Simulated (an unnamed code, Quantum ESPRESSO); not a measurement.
# Cl-SiSi-Cl chair, 1 layer against a metal electrode: the far face's level over the Fermi level at a withheld member of a series

How the rows were computed: Quantum ESPRESSO 7.5, PBE, GBRV ultrasoft. The slab is relaxed neutral under PBE-D3(BJ), then held. ESM with bc3: vacuum below and a metal electrode about 6 Å above the top atoms. Fermi-Dirac smearing of 0.004 Ry and a dense mesh. Charges are set per cell from the starting area. The series steps the charge of the slab (positive: electrons removed).

```
charge of the slab  far face's level over the Fermi level (eV)
     1 ×10¹³ e/cm²                                      5.7547
     2 ×10¹³ e/cm²                                      5.8013
     3 ×10¹³ e/cm²                                      5.8297
   4.5 ×10¹³ e/cm²                                      5.8609
     6 ×10¹³ e/cm²                                      5.8851
     8 ×10¹³ e/cm²                                      5.9121
```

**Question.** What is the far face's level over the Fermi level at 7 ×10¹³ e/cm²?

**Fit.** The rows at 6 ×10¹³ e/cm² and 8 ×10¹³ e/cm² give a slope of (5.9121 − (5.8851))/(8 − (6)) = 0.0135, so a straight line gives 5.8986 eV. A parabola through these and the row at 4.5 ×10¹³ e/cm² gives 5.8994 eV.

**Check.** 5.8989 eV. The line misses by −0.0003 and the parabola by +0.0005 eV. Both misses are under 5 % of the step from the nearer row.

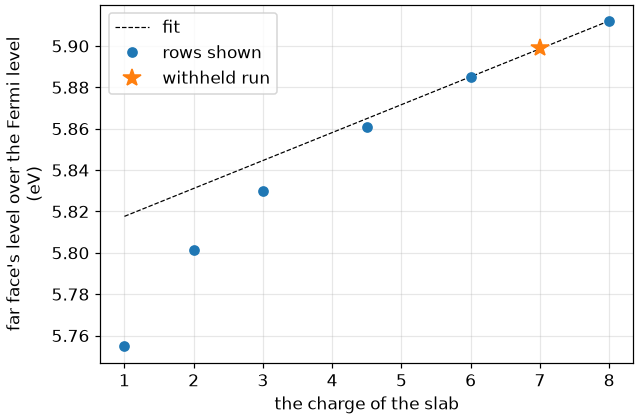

The rows shown, the fit and the withheld run.

**Limits.** Vacuum fills the gap; ions don't answer the charge; added electrons can spill towards the electrode at the most negative charges. Charges count on the starting cell, which the relaxation changed by some per cent. Members without a usable value, or on the other side of zero field or charge, are not listed.

Measured cost of this study's runs, whether or not they are used above (Quantum ESPRESSO's pw.x, SCF, PBE, SiCl, 4 atoms, k-mesh 24×24×1, cutoff 40 Ry): 10 runs, 1.7 to 3 min each, on 4 MPI ranks of Arm Neoverse V1, shared host.

[Logs are printed without paths, hosts, clocks, repeated set-up lines and the standing remarks that a program may print on its own settings, such as how far it seeks lower states.]
